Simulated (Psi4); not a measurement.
# CH2FP (SMILES FC=P): CEPA(3)/6-31+G(d) (density fitting, Cartesian functions)

Aim: the energy difference between two shapes of CH2FP at CEPA(3)/6-31+G* (density fitting, Cartesian functions), from 2 runs. 

The calculation is run with Psi4 1.11.

## (1) The structure to begin with

The species is CH2FP (5 atoms), typed as a singlet with charge 0. As SMILES, `FC=P`. Geometry: a GFN2-xTB relaxation, a rough one for these elements and not checked as a minimum.

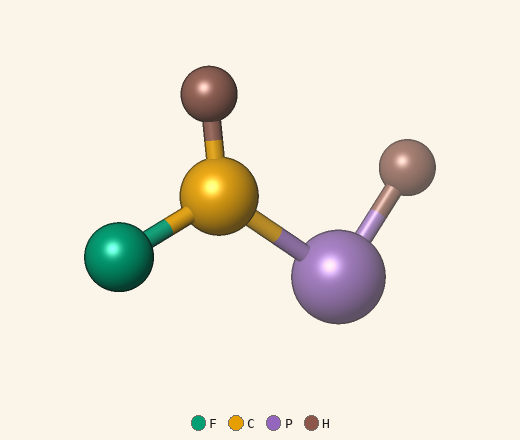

Viewed from a chosen angle; fluorine teal, carbon amber, phosphorus purple, hydrogen brown.

## (2) The energy at CEPA(3)/6-31+G(d) (density fitting, Cartesian functions)

Contents of job.py:

```python
import psi4

psi4.set_memory('1600 MB')
psi4.set_num_threads(1)
psi4.core.set_output_file('output.dat', False)

geom = psi4.geometry("""
0 1
F     -0.458240    -1.544070     0.705910
C     -0.281020    -0.366920     0.090480
P      1.158080     0.468900     0.245900
H     -1.159490    -0.086220    -0.475960
H      0.740670     1.528300    -0.566320
units angstrom
""")

psi4.set_options({
    'basis': '6-31+G*',
    'scf_type': 'disk_df',
})

E, wfn = psi4.energy('cepa(3)', molecule=geom, return_wfn=True)
print(f'total energy {E:.8f} hartree = {E * 27.211386:.5f} eV')
```

On the command line:

```
python job.py
```

output.dat:

```text
=> Loading Basis Set <=

    Name: 6-31+G*
    Role: ORBITAL
    Keyword: BASIS

         ---------------------------------------------------------
                                   SCF
                              RHF Reference
                        1 Threads,   1525 MiB Core
         ---------------------------------------------------------

  ==> Geometry <==

    Molecular point group: c1
    Full point group: C1

    Geometry (in Angstrom), charge = 0, multiplicity = 1:

       Center              X                  Y                   Z               Mass
    ------------   -----------------  -----------------  -----------------  -----------------
         F           -0.823464670782    -1.266502419589     0.376738971060    18.998403162730
         C           -0.646244670782    -0.089352419589    -0.238691028940    12.000000000000
         P            0.792855329218     0.746467580411    -0.083271028940    30.973761998420
         H           -1.524714670782     0.191347580411    -0.805131028940     1.007825032230
         H            0.375445329218     1.805867580411    -0.895491028940     1.007825032230

  Running in c1 symmetry.

[... 79 lines left out ...]
                           Total Energy        Delta E     RMS |[F,P]|
[... 3 lines left out ...]
   @DF-RHF iter   2:  -479.13095539620446   -3.60659e-02   1.84459e-03 DIIS/ADIIS
[... 2 lines left out ...]
   @DF-RHF iter   5:  -479.13747669984014   -9.34393e-05   3.95816e-05 DIIS
[... 2 lines left out ...]
   @DF-RHF iter   8:  -479.13749062712878   -4.02673e-07   2.47403e-06 DIIS
[... 2 lines left out ...]
   @DF-RHF iter  11:  -479.13749071659112   -7.03722e-11   2.25107e-08 DIIS
[... 26 lines left out ...]
    Final Occupation by Irrep:
[... 10 lines left out ...]
    One-Electron Energy =                -850.1564383180308369
[... 16 lines left out ...]
 Dipole X            :          0.6863752           -1.0300698           -0.3436946
[... 22 lines left out ...]
 OEINTS: Overlap, kinetic, potential, dipole, and quadrupole integrals
[... 59 lines left out ...]
        e_convergence:                  1.000e-06
[... 17 lines left out ...]
        v(ab,ci) diagrams will be evaluated in   1 blocks over ov.

  Allocate cpu memory (    28.49 mb).....done.
  Initialize cpu memory..................done.

  Begin CEPA(3) iterations

   Iter  DIIS          Energy       d(Energy)          |d(T)|     time
      0   0 1   -0.4319106810   -0.4319106810    0.3349155242        0
      1   1 1   -0.4324628628   -0.0005521817    0.0750645935        1
      2   2 1   -0.4477992890   -0.0153364262    0.0321751767        0
[... 13 lines of this table left out ...]
     16   8 1   -0.4534201217    0.0000000007    0.0000000613        0

  CEPA(3) iterations converged!

        OS SCS-MP2 correlation energy:          -0.384807362964
        SS SCS-MP2 correlation energy:          -0.037079292859
        SCS-MP2 correlation energy:             -0.421886655822
      * SCS-MP2 total energy:                 -479.559377372417

        OS MP2 correlation energy:              -0.320672802470
        SS MP2 correlation energy:              -0.111237878576
        MP2 correlation energy:                 -0.431910681046
      * MP2 total energy:                     -479.569401397640

        OS CEPA(3) correlation energy:          -0.355110002913
        SS CEPA(3) correlation energy:          -0.098310118754
        CEPA(3) correlation energy:             -0.453420121666
      * CEPA(3) total energy:                 -479.590910838261

  Total time for CEPA(3) iterations:       1.89 s (user)
                                        0.58 s (system)
                                           3 s (total)

  Time per iteration:                   0.12 s (user)
                                        0.04 s (system)
                                        0.19 s (total)

	total time  =          3 seconds =       0.05 minutes
```

Standard output:

```text
total energy -479.59091084 hartree = -13050.33340 eV
```

Run time: 6 s. Hardware: 1 thread of Intel Xeon Platinum 8488C (Sapphire Rapids), shared host; peak memory 0.33 GiB.

## (3) The distorted shape, same level

Contents of ch2fp.py:

```python
import psi4

psi4.set_memory(1600000000)
psi4.set_num_threads(1)
psi4.set_output_file('output.dat', False)

m = psi4.geometry("""
0 1
F     -0.477149    -1.555205     0.702909
C     -0.275906    -0.349173     0.133630
P      1.137694     0.467805     0.245439
H     -1.191104    -0.089459    -0.472620
H      0.755995     1.514147    -0.578194
units angstrom
""")

options = {'basis': '6-31+G*', 'scf_type': 'disk_df'}
psi4.set_options(options)

e_tot, wfn = psi4.energy('cepa(3)', return_wfn=True)
print('E =', round(e_tot, 9))
```

On the command line:

```
python ch2fp.py
```

output.dat (excerpt; [...] marks lines left out):

```text
[...]
  Running in c1 symmetry.
[...]
   @DF-RHF iter   2:  -479.12745860626012   -3.70334e-02   1.88799e-03 DIIS/ADIIS
[...]
   @DF-RHF iter  11:  -479.13420916562279   -7.73639e-11   2.22971e-08 DIIS
[...]
      * SCS-MP2 total energy:                 -479.555998903422
[...]
      * MP2 total energy:                     -479.566032011262
[...]
```

Standard output:

```text
E = -479.587467085
```

Wall time 6.3 s (1 thread of Intel Xeon Platinum 8488C (Sapphire Rapids), shared host); peak memory 0.33 GiB.

## (4) Results

Level: CEPA(3)/6-31+G* (density fitting, Cartesian functions).

| quantity | value |
| --- | --- |
| first shape: total energy | -479.59091 Eh |
| first shape: HOMO energy (Hartree–Fock orbitals) | -9.88 eV |
| first shape: LUMO energy (Hartree–Fock orbitals) | 1.32 eV |
| first shape: HOMO–LUMO gap (Hartree–Fock orbitals) | 11.21 eV |
| first shape: correlation energy | -453.4 mEh |
| distorted shape: total energy | -479.58747 Eh |
| distorted shape: HOMO energy (Hartree–Fock orbitals) | -10.10 eV |
| distorted shape: LUMO energy (Hartree–Fock orbitals) | 1.38 eV |
| distorted shape: HOMO–LUMO gap (Hartree–Fock orbitals) | 11.48 eV |
| distorted shape: correlation energy | -453.3 mEh |
| energy change with the atoms displaced | 0.094 eV |

With the atoms displaced the energy rises by 0.09 eV (2.2 kcal/mol). The first shape isn't relaxed at this level, so the change isn't measured from a minimum.
